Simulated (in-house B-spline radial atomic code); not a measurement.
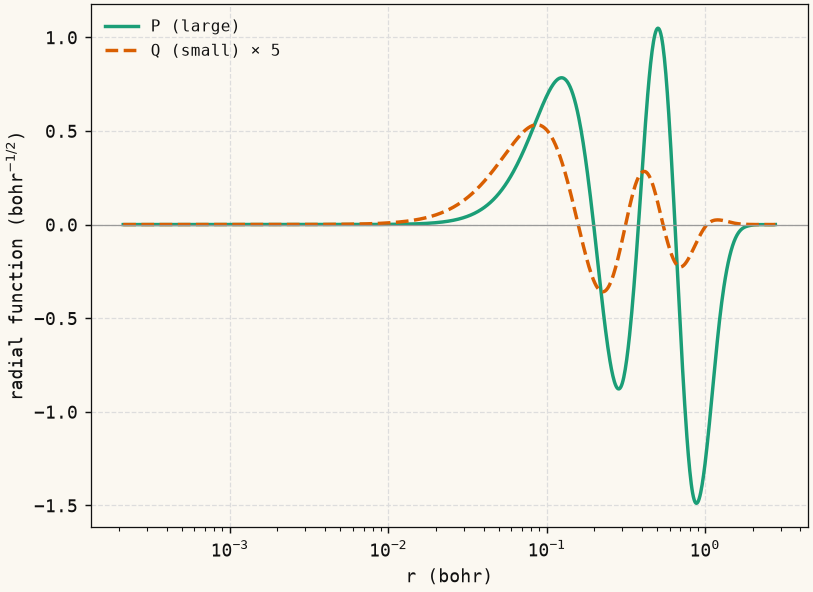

Pu⁸³⁺ (Z = 94, 11 electrons) in the configuration [Ne] 7f1 (open shells shared over both j by 2j + 1). All numbers are computed, not measured: Dirac-Hartree-Fock, average of configuration, Fermi nucleus, basis-set limit (an in-house B-spline radial code).

The plot shows the large and small radial components of one occupied spinor.

Question: Which spinor (n, l, j) is it?

Answer: It is 7f5/2. The spinor has κ = 3: the large component has l = 3 and 3 radial nodes (r = 0.198, 0.380 and 0.647 bohr), the small one has l = 2. The small component carries 0.19 % of the norm; ⟨r⟩ = 0.791 bohr and the eigenvalue is −1985 eV. The nodes of P give n − l − 1 and its extent picks the shell; Q has as many nodes as P for κ < 0 and one more for κ > 0.

Timing: the calculation behind this needed 0.26 s on one thread (processor not recorded).
